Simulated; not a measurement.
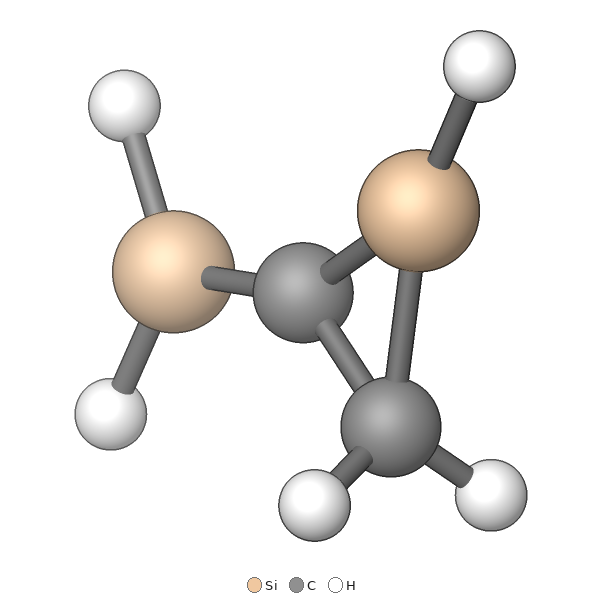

A ball-and-stick model of a molecule. Every bond is drawn as one stick, whatever its order.

State: charge +1, singlet. Computed geometry: PBE-D4/def2-SVP optimisation. No frequency run is at hand to confirm it as a minimum.

Identify the structure.

Formula C2H5Si2(+). This geometry has Cs symmetry. Coordination, clear cases only: 1 Si trigonal planar.

Time and hardware: the calculation behind this (9 atoms in its input) took 19 s of wall time on 2 threads of Arm Neoverse V1. The host was shared, and the program was a development build.
